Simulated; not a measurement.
**LaAu$_{2}$Si$_{2}$: single-point calculation**

The run: single-point calculation of LaAu$_{2}$Si$_{2}$ (5 atoms in the cell). Method and program: DFT PBEsol, scalar-relativistic, plane waves, PAW, no spin polarisation.

Figures and captions count atoms from 1; the log counts them from 0 in places.

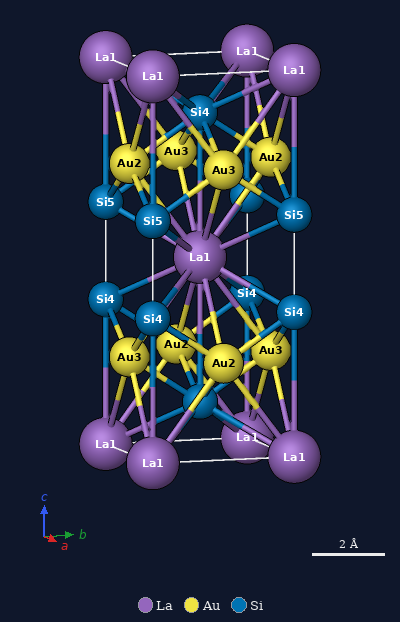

Fig. 1: The structure (ball-and-stick view of the cell 2 times as large as that of the calculation, set on its symmetry axes, seen slightly off an axis; atoms are numbered from 1 in the order of the input).

**Results in brief**

```csv
quantity,value
outcome,converged
space group (tolerance 0.01 Å),I4/mmm (139)
electrons treated,57
free energy,−33421.5759 eV
Fermi energy,15.105 eV
gap on the k-point mesh,none (metallic)
pressure,2.55 GPa
largest force (length of the vector),1.656 eV/Å
hardware,"8 threads of Arm Neoverse V2, 24 GiB of memory available, shared host"
wall time,2.6 s (CPU time 16 s)
peak memory,0.66 GiB
```

**Remarks**

Spin–orbit coupling is left out, which matters for Au.

**The input**
```yaml
crystal:
  lattice:
    - [-2.090790248, 2.090790248, 5.4753863425]
    - [2.090790248, -2.090790248, 5.4753863425]
    - [2.090790248, 2.090790248, -5.4753863425]
  atoms:
    - { symbol: La, position: [0.0, 0.0, 0.0] }
    - { symbol: Au, position: [0.75, 0.25, 0.5] }
    - { symbol: Au, position: [0.25, 0.75, 0.5] }
    - { symbol: Si, position: [0.374, 0.374, 0.0] }
    - { symbol: Si, position: [0.626, 0.626, 0.0] }
basis:
  ecutwfc: 420
  ecutrho_ratio: 4
kpoints:
  mp_grid: { grid: [10, 10, 10] }
hamiltonian:
  xc: pbesol
scf:
  occupations: { method: gaussian, width: 0.05 }
output:
  forces: true
  stress: true
  eigenvalues: true
```

Launched with:
```bash
dft run input.yaml --threads 8 --pin off --max-ram 15360MiB --backend cpu --events-out ev --progress --plain --runs-dir out
```

**What the program printed**
```
basis.fft_grid_basis auto: the FFT boxes are laid along the combinations [[1, 0, 1], [0, 1, 1], [0, 0, 1]] of the cell's own vectors, 4.182, 4.182 and 6.223 Å long. The dense box has 30×30×45 points. Along the cell's own vectors, as sized, it would have 45×45×45, 2.25 times as many. Of the 16 symmetry operations that the crystal satisfies within crystal.symmetry.tolerance (time reversal apart; of a slab, those that keep its plane) the dense box along the cell's own vectors carries 16, and the one as laid loses 12 of those. basis.fft_grid_basis: typed keeps the cell's own vectors: state it where this run's energies or levels are differenced outside the engine with another run's, or held beside a run that keeps those vectors.
Engine: dft, aarch64-unknown-linux-gnu
Pseudopotentials: kind: paw
Pseudopotential: La, paw, valence charge 11, recommended cutoff 420 eV (normal), La.paw
Pseudopotential: Au, paw, valence charge 19, recommended cutoff 420 eV (normal), Au.paw
Pseudopotential: Si, paw, valence charge 4, recommended cutoff 420 eV (normal), Si.paw
Functional definition: PBEsol
  exchange = pbesol_x
  correlation = pbesol_c
Crystal: 5 atoms, lattice volume = 95.740 Å³
Basis set: ecut = 420 eV, 1879 PW (Γ), FFT grids on a1+a3, a2+a3, a3, exchange–correlation on 60×60×90 points (8 copies of the dense FFT grid, shifted against one another)
Bands: 35, of which v1, the nominal top of the filled ones, is band 29 counted from 1 (28 counted from 0)
Symmetry: 16 space group operations
Space group: I4/mmm (ITA 139), of the structure as read, at distance tolerance 4.6e-5 Å
k-points: 102 of 1000
Non-local potential: La, projectors of the file, l = 0: 3, l = 1: 2, l = 2: 2, l = 3: 3
Non-local potential: Au, projectors of the file, l = 0: 3, l = 1: 2, l = 2: 2, l = 3: 1
Non-local potential: Si, projectors of the file, l = 0: 2, l = 1: 2, l = 2: 2
PAW form: soft (Blöchl's): semilocal exchange-correlation on the pseudo side does not see the compensation charge
PAW frozen core: La, regenerated for the run's functional, and the local potential with it (the file was generated under x = pbe(κ = 0.804, μ = 0.2195149727645171), c = pbe(β = 0.06672455060314922))
PAW frozen core: Au, regenerated for the run's functional, and the local potential with it (the file was generated under x = pbe(κ = 0.804, μ = 0.2195149727645171), c = pbe(β = 0.06672455060314922))
PAW frozen core: Si, regenerated for the run's functional, and the local potential with it (the file was generated under x = pbe(κ = 0.804, μ = 0.2195149727645171), c = pbe(β = 0.06672455060314922))
PAW one-centre angular grid: La, 590 points (default); XC on 64 Gauss nodes
PAW one-centre angular grid: Au, 590 points (default); XC on 64 Gauss nodes
PAW one-centre angular grid: Si, 110 points (default); XC on 64 Gauss nodes
Initial density: superposition of atomic densities (neutral atoms: chi_scale 0, normalization atom), corrected by the library's trained network
Initial wavefunctions: pseudopotential atomic-orbital guess
Functional: x = pbesol(κ = 0.804, μ = 0.12345679012345678), c = pbesol(β = 0.046)
SCF iter   1: F=—  HF=-33421.580309 eV  |F-HF|=—  |Δ(HF+E_count)|=         —  Δρ=3.56e-3  dr2=1.81e-2  ethr=1.77e-3  ⟨swp⟩=6.2  Hψ=14278  notcnv=0
preconditioner: auto → Kerker (q_TF=auto, 2.502 Å⁻¹)  [metal: Δε(μ)=0.020 eV  Ē_g=8.638 eV  σ=0.050 eV  W_gap=0.22  n_scr=32 (ndim 8)  ℏωp=23.7 eV  f_vac=0.000  D(μ)=1.50/eV (n_scr^D=10)]
SCF iter   2: F=—  HF=-33421.577968 eV  |F-HF|=—  |Δ(HF+E_count)|=   2.34e-3  Δρ=2.02e-3  dr2=6.92e-3  ethr=3.18e-5  ⟨swp⟩=2.3  Hψ=7028  notcnv=0  defer=202
SCF iter   3: F=—  HF=-33421.576049 eV  |F-HF|=—  |Δ(HF+E_count)|=   1.92e-3  Δρ=4.50e-4  dr2=3.86e-4  ethr=1.21e-5  ⟨swp⟩=2.0  Hψ=5096  notcnv=0  defer=202
SCF iter   4: F=—  HF=-33421.575917 eV  |F-HF|=—  |Δ(HF+E_count)|=   1.31e-4  Δρ=1.36e-4  dr2=1.41e-5  ethr=6.78e-7  ⟨swp⟩=2.0  Hψ=5855  notcnv=0  defer=202
SCF iter   5: F=—  HF=-33421.575908 eV  |F-HF|=—  |Δ(HF+E_count)|=   9.09e-6  Δρ=3.85e-5  dr2=1.87e-6  ethr=2.47e-8  ⟨swp⟩=2.3  Hψ=5594  notcnv=0  defer=202
SCF iter   6: F=-33421.575908 eV  HF=-33421.575908 eV  |F-HF|=1.77e-8  |Δ(HF+E_count)|=   3.28e-7  Δρ=9.71e-6  dr2=8.72e-8  ethr=1.75e-10  ⟨swp⟩=9.4  Hψ=19091  notcnv=0
SCF 1 converged in 6 iterations: F = -33421.575908 eV  dr2 = 8.72e-8
  greatest PAW one-centre occupation: 1.001 electrons in one spin orbital (limit 2), on the Au atom at site 2 (counted from 0), in its partial waves of l = 0
```

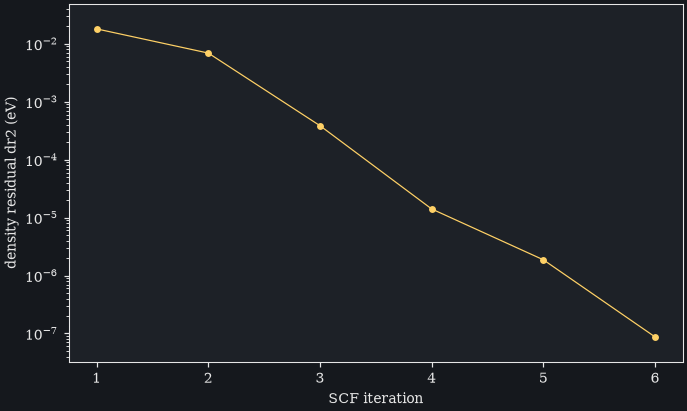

Fig. 2: Convergence of the self-consistent field: density residual dr2 against the SCF iteration. The residual falls at every step.

```
SCF converged after 6 iterations
Free energy (F): -33421.575908 eV
Harris-Foulkes:  -33421.575908 eV  (|F-HF|=1.77e-8)
Internal energy: -33421.574225 eV  (E = F + TS)
E sigma→0 (E₀):  -33421.575066 eV
Entropy (-TS):   -0.001683 eV (-0.337 meV/atom)
Fermi energy:    15.104804 eV
--- Per-component energies (eV) ---
  E_band       = -603.947869
  E_kinetic    = 1486.276817
  E_local      = -6053.060497  (includes V_loc(G=0)·N_el)
  E_nonlocal   = 296.905694
  E_hartree    = 2628.077088
  E_xc         = -705.955991
  E_vxc        = -796.939097  (∫ρ·V_xc dr)
  E_paw        = -25455.089776  (= ΣΔE_a)
  E_vpaw       = -793.285006  (= ΣTr[D̂ρ^β])
  E_aug_tail   = 0.002735  (compensation charges beyond the density's cutoff)
  E_ewald      = -5619.581884
  E_core_change = 0.851589  (= ΣΔE_core)
  E_smearing   = -0.001683  (= −TS)
  E_closure    = -0.000000  (closes the sum)
  Σ components = -33421.575908   (vs F -33421.575908, Δ=0.00e0)
--- Forces (eV/Å), atoms counted from 1 ---
  atom   1  La     0.00000000     0.00000000    -0.00000000
  atom   2  Au     0.00000000     0.00000000     0.00000000
  atom   3  Au     0.00000000     0.00000000     0.00000000
  atom   4  Si    -0.00000000    -0.00000000     1.65575470
  atom   5  Si     0.00000000    -0.00000000    -1.65575470
  max |Σ_I F_I| component: 5.90e-17 eV/Å
--- Stress (GPa, compression-positive) ---
        6.668796       0.000000       0.000000
        0.000000       6.668796       0.000000
        0.000000      -0.000000      -5.678338
  P = ⅓ Tr σ = 2.5531 GPa (25.531 kbar)
--- Band table (eV; the first three rows and the last of 102) ---
  k-point 0: bands = ["-91.7666", "-91.7612", "-43.1985", "-43.1985", "-43.1531", "-43.1376", "-43.1179", "-43.1179", "-17.4898", "-1.3739", "-1.1082", "-1.1082", "3.5092", "5.7873", "7.7213", "7.9650", "8.3673", "8.3673", "9.9163", "9.9163", "10.0746", "10.4731", "10.7497", "11.1362", "11.9048", "12.9076", "12.9076", "14.1501", "15.9378", "15.9378", "15.9681", "17.0927", "17.1024", "17.2617", "17.2617"]
  k-point 1: bands = ["-91.7663", "-91.7614", "-43.1994", "-43.1902", "-43.1524", "-43.1383", "-43.1265", "-43.1172", "-17.4859", "-1.3642", "-1.1599", "-1.1374", "3.7254", "5.8553", "7.8314", "8.0549", "8.3406", "8.4870", "9.4846", "9.8386", "10.0351", "10.6112", "10.8296", "11.1515", "11.1517", "12.9085", "12.9709", "14.0675", "15.1934", "16.2076", "16.5568", "17.0870", "17.1243", "17.2377", "17.2465"]
  k-point 2: bands = ["-91.7657", "-91.7621", "-43.2015", "-43.1683", "-43.1504", "-43.1489", "-43.1402", "-43.1155", "-17.4755", "-1.3399", "-1.2707", "-1.2126", "4.2891", "6.0250", "7.6911", "8.4172", "8.6081", "8.8204", "9.0181", "9.2820", "9.9065", "10.2817", "10.2850", "11.0642", "11.1175", "12.8610", "12.9904", "13.9200", "14.3643", "16.6957", "17.0224", "17.0900", "17.1499", "17.1603", "17.1711"]
  k-point 101: bands = ["-91.7666", "-91.7612", "-43.1985", "-43.1985", "-43.1531", "-43.1376", "-43.1179", "-43.1179", "-17.4884", "-1.4861", "-1.1010", "-1.1010", "4.2957", "5.1430", "7.9714", "7.9881", "8.2127", "8.2127", "8.8973", "9.8089", "9.8611", "9.8611", "10.7515", "11.9048", "13.3854", "13.3854", "13.8654", "14.5930", "15.6453", "16.5960", "16.8544", "16.8544", "17.1501", "17.2805", "17.2805"]
```

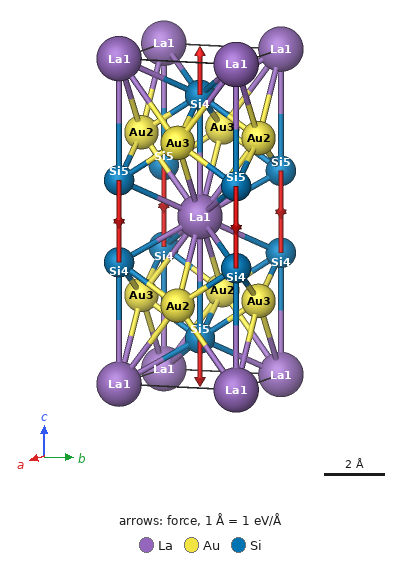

Fig. 3: Forces on the atoms as red arrows (ball-and-stick view of the cell 2 times as large as that of the calculation, set on its symmetry axes, seen slightly off an axis; atoms are numbered from 1 in the order of the input). The largest act on Si4, Si5 (1.66 eV/Å). The geometry is not a stationary point of this energy.

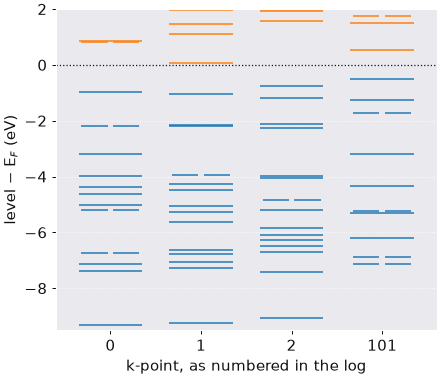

Fig. 4: Kohn–Sham levels near the Fermi level (dotted) at the few k-points that the log prints; levels within 0.02 eV of each other stand side by side. The system is metallic on the full mesh.
